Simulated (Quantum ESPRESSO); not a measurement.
# Band gap under strain: honeycomb MgO monolayer

Runs of a honeycomb MgO monolayer, by PBE in Quantum ESPRESSO; each point is a run of its own.

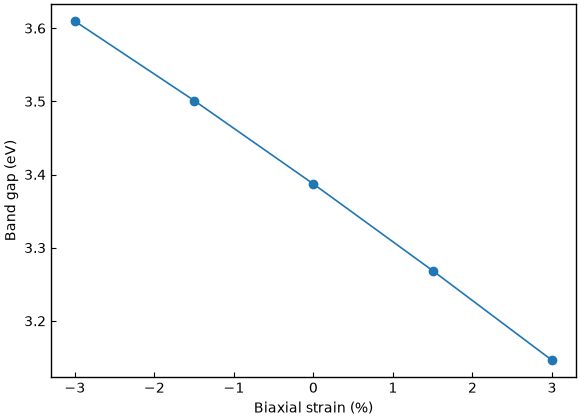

The gap is 3.39 eV in the starting cell, from which the strain counts, 3.61 eV at −3 % and 3.15 eV at +3 %. The gaps are taken between the mesh's k-points, so a finer mesh can make them a little smaller.

| Biaxial strain (%) | Band gap (eV) |
| --- | --- |
| −3 | 3.61 |
| −1.5 | 3.50 |
| 0 | 3.39 |
| 1.5 | 3.27 |
| 3 | 3.15 |

Unless a measurement is named, the values are calculated.

Run time: 81 s on 2 MPI ranks of Arm Neoverse V2, shared host (Quantum ESPRESSO, whole script of 5 runs, PBE, MgO, k-mesh 12×12×1, cutoff 40 Ry).

[This study's Quantum ESPRESSO runs used version 7.5.]
